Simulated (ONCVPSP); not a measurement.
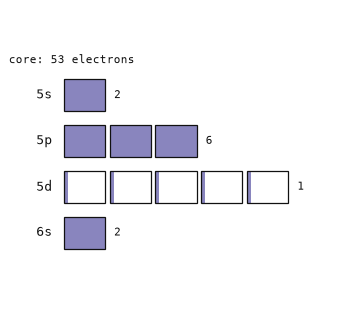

The valence shells of the reference configuration: a box for each of the 2l + 1 orbitals, shaded by the share of the shell that is filled, with the electron count at the right.

Gd: pseudopotential generation

- system: gadolinium (Gd, Z = 64), core [Kr] 4d10 4f7, reference valence 5s2 5p6 5d1 6s2, valence charge 11.
- method: ONCV potential, PBE, scalar-relativistic, made with ONCVPSP 4.0.1

### The input
```
# ATOM AND REFERENCE CONFIGURATION
# atsym  z   nc   nv     iexc    psfile
  Gd 64.00   10    4        4      upf
#
#   n    l    f
    1    0    2.00
    2    0    2.00
    2    1    6.00
    3    0    2.00
    3    1    6.00
    3    2   10.00
    4    0    2.00
    4    1    6.00
    4    2   10.00
    4    3    7.00
    5    0    2.00
    5    1    6.00
    5    2    1.00
    6    0    2.00
#
# PSEUDOPOTENTIAL AND OPTIMIZATION
# lmax
    2
#
#   l,   rc,      ep,       ncon, nbas, qcut
    0    2.45    0.00    4    7    5.00
    1    1.55    0.00    4    7    5.30
    2    2.95    0.00    3    8    5.80
#
# LOCAL POTENTIAL
# lloc, lpopt,  rc(5),   dvloc0
    4    2    1.40    4.00
#
# VANDERBILT-KLEINMAN-BYLANDER PROJECTORs
# l, nproj, debl
    0    2    0.60
    1    1    1.00
    2    2    2.50
#
# MODEL CORE CHARGE
# icmod, fcfact, rcfact
    0    0.00    0.00
#
# LOG DERIVATIVE ANALYSIS
# epsh1, epsh2, depsh
   -3.00    5.00    0.02
#
# OUTPUT GRID
# rlmax, drl
    6.00    0.01
#
# TEST CONFIGURATIONS
# ncnf
    4
# nvcnf
#   n    l    f
    4
    5    0    2.00
    5    1    6.00
    5    2    1.00
    6    0    1.00
#
    4
    5    0    2.00
    5    1    6.00
    5    2    1.00
    6    0    0.00
#
    4
    5    0    2.00
    5    1    6.00
    5    2    0.00
    6    0    0.00
#
    4
    5    0    2.00
    5    1    5.00
    5    2    1.00
    6    0    2.00
#
```

Hardware: 1 CPU thread, shared host.

Command:
```bash
oncvpsp.x < Gd.dat > Gd.out
```

### Log (extracts)
```
ONCVPSP  (Optimized Norm-Conservinng Vanderbilt PSeudopotential)
scalar-relativistic version 4.0.1

#   n    l    f        energy (Ha)
    1    0    2.00    -1.8413233E+03
    2    0    2.00    -3.0402608E+02
    2    1    6.00    -2.7053147E+02
    3    0    2.00    -6.7400484E+01
    3    1    6.00    -5.7025972E+01
    3    2   10.00    -4.3338484E+01
    4    0    2.00    -1.3576592E+01
    4    1    6.00    -1.0157242E+01
    4    2   10.00    -5.4285288E+00
    4    3    7.00    -3.1960196E-01
    5    0    2.00    -1.8279399E+00
    5    1    6.00    -1.0019534E+00
    5    2    1.00    -9.3085780E-02
    6    0    2.00    -1.5162985E-01

Reference configufation results
  iterations    33
  all-electron total energy (Ha)   -1.12711197D+04

Begin loop to  construct optimized pseudo wave functions
and semi-local pseudopoentials for all angular momenta

Calculating optimized projector #   1

 for l=   0

    Fraction of norm inside rc  0.981907
    Optimizing pswf for qcut=   5.00 a_B^-1,  ecut=  12.49 Ha
    Residual kinetic energy error=  1.57D-06 Ha

    Energy error per electron        Cutoff
         Ha          eV             Ha
         0.01000     0.27211        2.93
         0.00100     0.02721        7.41
         0.00010     0.00272        9.67
         0.00001     0.00027       11.25

Calculating optimized projector #   2

 for l=   0

    Fraction of norm inside rc  0.105847
    Optimizing pswf for qcut=   5.00 a_B^-1,  ecut=  12.49 Ha
    Residual kinetic energy error=  7.00D-06 Ha

    Energy error per electron        Cutoff
         Ha          eV             Ha
         0.01000     0.27211        2.51
         0.00100     0.02721        7.44
         0.00010     0.00272       10.19
         0.00001     0.00027       12.17

Calculating optimized projector #   1

 for l=   1

    Fraction of norm inside rc  0.545269
    Optimizing pswf for qcut=   5.30 a_B^-1,  ecut=  14.02 Ha
    Residual kinetic energy error=  5.06D-03 Ha

    Energy error per electron        Cutoff
         Ha          eV             Ha
         0.01000     0.27211       11.96
         0.00100     0.02721       41.95
         0.00010     0.00272       58.63
         0.00001     0.00027       70.44

   Wellstate for l =  2  n =  8
     eigenvalue =   2.4069
     asymptotic potential =   2.9069
     half-point radius =  5.2124

Calculating optimized projector #   1

 for l=   2

    Fraction of norm inside rc  0.620533
    Optimizing pswf for qcut=   5.80 a_B^-1,  ecut=  16.80 Ha
    Residual kinetic energy error=  6.75D-10 Ha

    Energy error per electron        Cutoff
         Ha          eV             Ha
         0.01000     0.27211        5.87
         0.00100     0.02721        8.23
         0.00010     0.00272       10.22
         0.00001     0.00027       11.93

Calculating optimized projector #   2

 for l=   2

    Fraction of norm inside rc  0.213382
    Optimizing pswf for qcut=   5.80 a_B^-1,  ecut=  16.80 Ha
    Residual kinetic energy error=  1.28D-08 Ha

    Energy error per electron        Cutoff
         Ha          eV             Ha
         0.01000     0.27211        8.18
         0.00100     0.02721       10.31
         0.00010     0.00272       11.78
         0.00001     0.00027       13.02

Construct Vanderbilt / Kleinmman-Bylander projectors

B matrix Hermiticity error, ll=   0
   1   2    1.3801E-04

  Orthonormal projector coefficients -8.7977E+00  8.8643E-01

B matrix Hermiticity error, ll=   2
   1   2    9.6759E-05

  Orthonormal projector coefficients  1.3600E+00  5.7877E-01

Pseudoatom total energy  -36.940306

Diagnostic tests using Vanderbilt-Kleinman-Bylander pseudopotentials
  1 or more projectors used as specified by nproj input data

   l    rcore       rmatch      e in        delta e   norm test  slope test

   0   2.4553716   2.5299220  -1.8279399   0.0000014   0.9999183   0.9999060
   0   2.4553716   2.5299220  -0.1516298   0.0000009   1.0000459   1.0000390

   1   1.5583704   1.6056859  -1.0019534  -0.0000099   0.9999988   1.0000235

   2   2.9556611   3.0454014  -0.0930858  -0.0000002   1.0000162   1.0000155
   2   2.9556611   3.0454014   2.4069142   0.0000069   1.0001093   1.0001093

 Testing for bound ghosts
   n   l    E NL Schr. Eq   E Basis Diag.   E Cutoff

       0                       -3.868072     31.75  WARNING - GHOST(-)
   1   0       -1.827938       -1.827839     31.75
   2   0       -0.151629       -0.138831     31.75

   2   1       -1.001963       -1.001126     63.35

   3   2       -0.093086       -0.091950     39.41

 Testing for highly-localized positive-energy ghosts
       l    <radius>/rc     E Basis Diag.   E Cutoff

Test configuration 0

   n   l     f        eae           eps        diff
   1   0  2.0000-1841.32329295
   2   0  2.0000 -304.02607810
   2   1  6.0000 -270.53147182
   3   0  2.0000  -67.40048395
   3   1  6.0000  -57.02597185
   3   2 10.0000  -43.33848399
   4   0  2.0000  -13.57659179
   4   1  6.0000  -10.15724169
   4   2 10.0000   -5.42852876
   4   3  7.0000   -0.31960196
   5   0  2.0000   -1.82793988   -1.82793848    1.41D-06
   5   1  6.0000   -1.00195343   -1.00196335   -9.91D-06
   5   2  1.0000   -0.09308578   -0.09308602   -2.44D-07
   6   0  2.0000   -0.15162985   -0.15162896    8.85D-07

    Total energies and differences
      AE_ref= -1.12711197D+04  AE_tst= -1.12711197D+04  dif=  0.00D+00
      PS_ref= -3.69403064D+01  PS_tst= -3.69403064D+01  dif=  8.53D-14
      PSP excitation error= -8.53D-14

Test configuration 1

   n   l     f        eae           eps        diff
   1   0  2.0000-1841.55764028
   2   0  2.0000 -304.25927841
   2   1  6.0000 -270.76474124
   3   0  2.0000  -67.63334664
   3   1  6.0000  -57.25884306
   3   2 10.0000  -43.57134549
   4   0  2.0000  -13.80953925
   4   1  6.0000  -10.39020297
   4   2 10.0000   -5.66145858
   4   3  7.0000   -0.55235424
   5   0  2.0000   -2.06090639   -2.06325916   -2.35D-03
   5   1  6.0000   -1.23463532   -1.23589330   -1.26D-03
   5   2  1.0000   -0.30882791   -0.30901279   -1.85D-04
   6   0  1.0000   -0.34088189   -0.34070151    1.80D-04

    Total energies and differences
      AE_ref= -1.12711197D+04  AE_tst= -1.12708755D+04  dif=  2.44D-01
      PS_ref= -3.69403064D+01  PS_tst= -3.66960809D+01  dif=  2.44D-01
      PSP excitation error= -9.95D-06

Test configuration 2

   n   l     f        eae           eps        diff
   1   0  2.0000-1841.83372001
   2   0  2.0000 -304.53364645
   2   1  6.0000 -271.03922720
   3   0  2.0000  -67.90680933
   3   1  6.0000  -57.53232382
   3   2 10.0000  -43.84486862
   4   0  2.0000  -14.08317225
   4   1  6.0000  -10.66389317
   4   2 10.0000   -5.93516214
   4   3  7.0000   -0.82556784
   5   0  2.0000   -2.33421192   -2.34042339   -6.21D-03
   5   1  6.0000   -1.50610298   -1.50943776   -3.33D-03
   5   2  1.0000   -0.55777293   -0.55814827   -3.75D-04

    Total energies and differences
      AE_ref= -1.12711197D+04  AE_tst= -1.12704308D+04  dif=  6.89D-01
      PS_ref= -3.69403064D+01  PS_tst= -3.62518246D+01  dif=  6.88D-01
      PSP excitation error=  3.96D-04

Test configuration 3

psatom: WARNING lschvkbb convergence error n,l,iter=   3   2   4
ea(ii),et,emin,emax -1.010567E-01 -1.111623E-01 -1.111623E-01 -1.111623E-01
run_config: WARNING for fully non-local PS atom, stg. 1
 WARNING no output for configuration 4

Test configuration 4

   n   l     f        eae           eps        diff
   1   0  2.0000-1841.76635058
   2   0  2.0000 -304.45752881
   2   1  6.0000 -270.96435553
   3   0  2.0000  -67.82239249
   3   1  6.0000  -57.44810901
   3   2 10.0000  -43.76116690
   4   0  2.0000  -13.99973246
   4   1  6.0000  -10.58117281
   4   2 10.0000   -5.85306921
   4   3  7.0000   -0.73715119
   5   0  2.0000   -2.22993180   -2.25180493   -2.19D-02
   5   1  5.0000   -1.38607424   -1.39775342   -1.17D-02
   5   2  1.0000   -0.40538505   -0.40982527   -4.44D-03
   6   0  2.0000   -0.39236468   -0.39420933   -1.84D-03

    Total energies and differences
      AE_ref= -1.12711197D+04  AE_tst= -1.12699327D+04  dif=  1.19D+00
      PS_ref= -3.69403064D+01  PS_tst= -3.57467144D+01  dif=  1.19D+00
      PSP excitation error= -6.55D-03
```

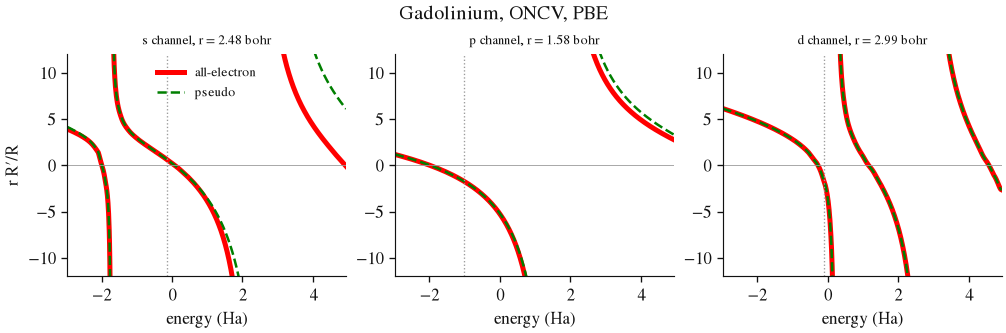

Logarithmic derivatives r R′/R at the test radius against energy, all-electron atom (solid) and pseudo-atom (dashed). Here R(r) is the radial function. The dotted line marks the reference energy of the channel. Not drawn: f: not judged.

- Poles, where the radial function vanishes at the test radius: s: all-electron at -1.7 and 2.4 Ha, pseudo at -1.7 and 2.8 Ha; p: all-electron at 1.6 Ha, pseudo at 1.7 Ha; d: all-electron at 0.2 and 2.8 Ha, pseudo at 0.2 and 2.8 Ha.
- Zeros of the logarithmic derivative: s: all-electron -2.0, 0.1 and 4.9 Ha, pseudo -2.0 and 0.1 Ha; p: all-electron -2.0 Ha, pseudo -2.0 Ha; d: all-electron -0.3, 1.2 and 4.6 Ha, pseudo -0.3, 1.2 and 4.6 Ha. The potential isn't sound: its ghost test gives GHOST(-) flagged for s at -105.3 eV; no localised positive-energy state flagged.

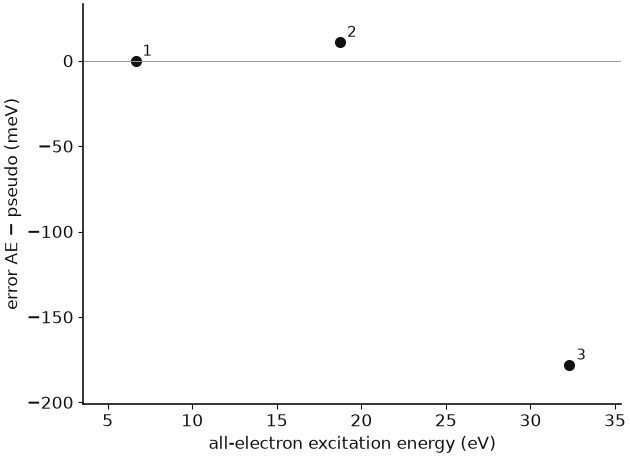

Errors, all-electron minus pseudo, of the energies of valence configurations relative to the unpolarised reference 5s2 5p6 5d1 6s2. Points: 1 = 5s2 5p6 5d1 6s1; 2 = 5s2 5p6 5d1 6s0; 3 = 5s2 5p5 5d1 6s2. Not all tests gave a result: 1 of 4 tests not solved.

- Worst configuration: 5s2 5p5 5d1 6s2 (charge +1): the error is -178 meV on an all-electron energy of +32.30 eV relative to the reference, or 0.55 %.
- Errors in meV: 5s2 5p6 5d1 6s1: -0.3; 5s2 5p6 5d1 6s0: +11; 5s2 5p5 5d1 6s2: -178.

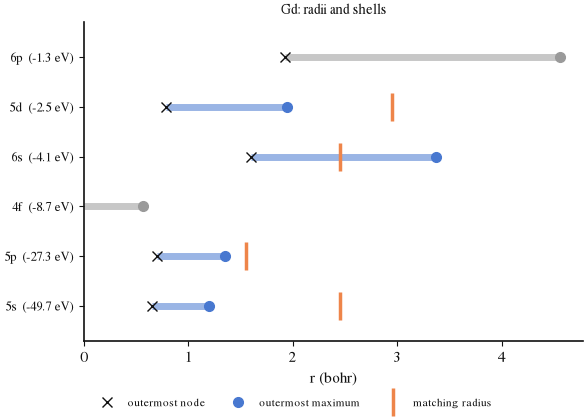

Outer shells of the all-electron reference atom: each bar runs from the outermost node (or the nucleus) to the outermost maximum of u(r); the tick is the radius chosen for the pseudo-wave. Shells without a tick have no pseudo-wave of their own. Levels, nodes and maxima are from ld1.x, scalar-relativistic.

- Radii against the shells: 5s: 2.45 bohr, outside the maximum; 5p: 1.55 bohr, outside the maximum; 6s: 2.45 bohr, between node and maximum; 5d: 2.95 bohr, outside the maximum.

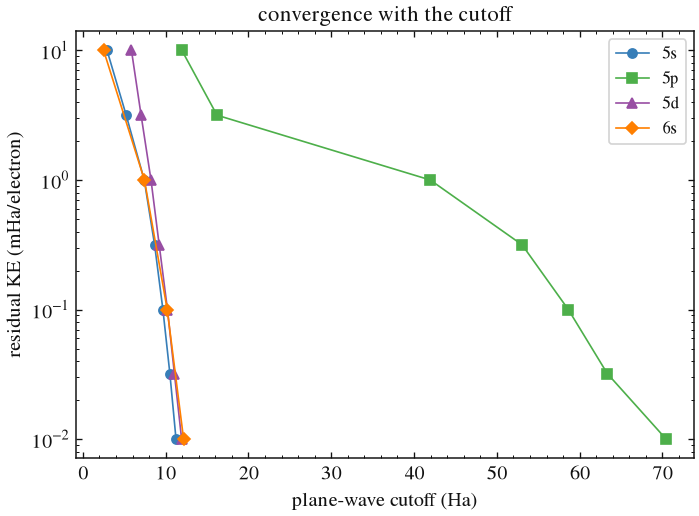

Residual kinetic energy of the pseudo-waves (the first of each channel, and further valence shells) beyond the plane-wave cutoff, as the generator prints it.

- Hardest wave at 1 mHa per electron: 5p, with rc = 1.55 bohr and qcut = 5.3 1/bohr. The optimisation minimises, but can't always remove, the kinetic energy above qcut²/2 = 14.0 Ha, and a larger rc would as a rule soften the wave at some cost in transferability.
- Cutoffs for the occupied states: 42 Ha for 1 mHa and 59 Ha for 0.1 mHa per electron. The first is set by 5p.
- Cutoffs for 1 mHa per electron: 5p: 42 Ha; 5d: 8.2 Ha; 6s: 7.4 Ha; 5s: 7.4 Ha.

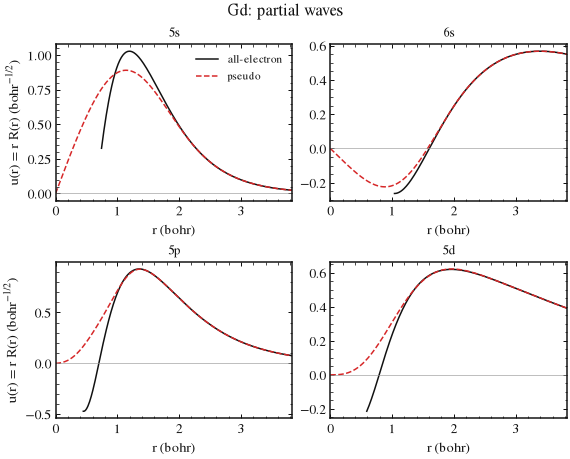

Pseudo-waves (dashed) against the all-electron radial functions (solid). The innermost oscillations of some all-electron curves aren't drawn. Reference configuration 5s2 5p6 5d1 6s2.

- Matching radii: 5s at 2.45 bohr; 6s at 2.45 bohr; 5p at 1.55 bohr; 5d at 2.95 bohr. The curves merge smoothly, so the plot gives these only roughly.
- Nodes of the pseudo-waves: 5s has no node; 6s has a node at about 1.6 bohr; 5p has no node; 5d has no node. A node in 6s is expected, since a lower shell of the same l is also in the valence and the two must stay orthogonal.
- Cutoffs needed: 42 Ha (loose) and 59 Ha (tight), as the cutoffs at which the residual kinetic energy of the hardest occupied pseudo-wave falls to 1 and 0.1 mHa per electron.

### Results in brief

- outcome: generated, with a ghost state
- cutoffs needed: 42 Ha and 59 Ha (the cutoffs at which the residual kinetic energy of the hardest occupied pseudo-wave falls to 1 and 0.1 mHa per electron)
- ghost test: GHOST(-) flagged for s at -105.3 eV; no localised positive-energy state flagged
- configuration tests: 1 of 4 tests not solved
- largest excitation error among the tests solved: -178 meV (all-electron minus pseudo) for 5s2 5p5 5d1 6s2
- range over which the phases arctan(r R′/R) at the test radius agree within 0.05 rad (a looser test near the poles than one of phase shifts): s: up to about 3.0 Ha; p: up to about 4.8 Ha; d: over the whole range computed; f: not judged, local potential alone
- wall time: 5.6 s

### Notes

The potential has a bound ghost state, so it can't be used as it stands. Warnings of the program, in the generation or the tests: psatom: WARNING lschvkbb convergence error n,l,iter= 3 2 4. The open f shell is frozen into the core, so the potential fits one valence alone and carries no f magnetism.
